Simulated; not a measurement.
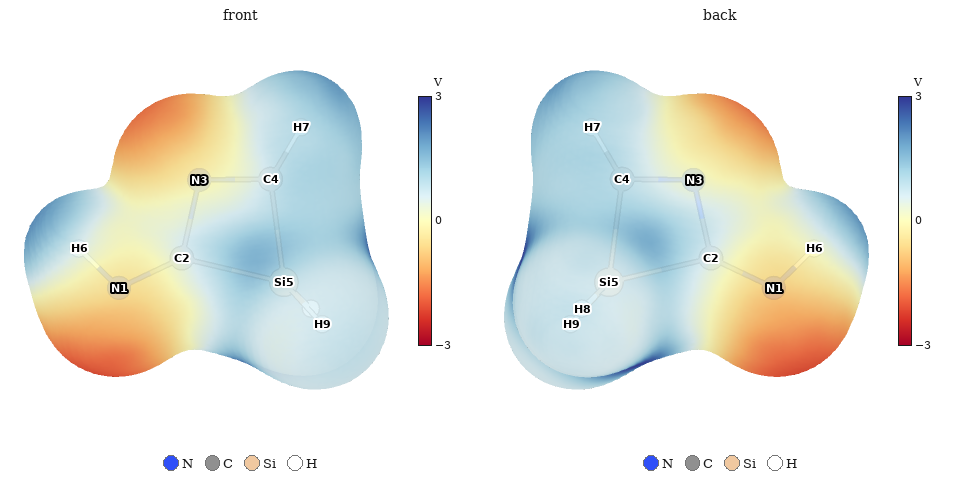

C₂H₄N₂Si (SMILES N=C1N=C[SiH2]1). The molecular electrostatic potential painted on the density surface at 0.004 e/bohr³, seen from the front and from behind; red is negative and blue positive.

Geometry: PBE0-D4/def2-TZVP.

Computed with RKS PBE0-D4/def2-TZVPP.

```yaml
atoms:
  - { symbol: N, position_ang: [-0.1400, 2.0696, 0.5354] }
  - { symbol: C, position_ang: [0.0087, 0.8798, 0.1717] }
  - { symbol: N, position_ang: [0.9726, 0.3613, -0.7811] }
  - { symbol: C, position_ang: [0.7058, -0.9020, -0.7919] }
  - { symbol: Si, position_ang: [-0.7040, -0.8583, 0.4623] }
  - { symbol: H, position_ang: [0.5351, 2.6732, 0.0567] }
  - { symbol: H, position_ang: [1.2723, -1.5813, -1.4250] }
  - { symbol: H, position_ang: [-2.0748, -1.1691, -0.0209] }
  - { symbol: H, position_ang: [-0.4874, -1.5196, 1.7757] }
```

> Where is the surface potential most negative and most positive?

The most negative region (about −2.1 V, or −48 kcal/mol for a unit charge) lies over N1, the most positive (about +2.8 V, or +65 kcal/mol for a unit charge) over Si5. N1 is a likely acceptor of a hydrogen bond.

Timing: the PBE0-D4/def2-TZVPP single point behind this (9 atoms in its input) took 3.8 s of wall time on 2 threads of Arm Neoverse V1. The command was `dft run in.yaml --threads 2 --pin off --events-out ev --progress --plain --max-ram 4352MiB`. The host was shared, and the program was a development build.
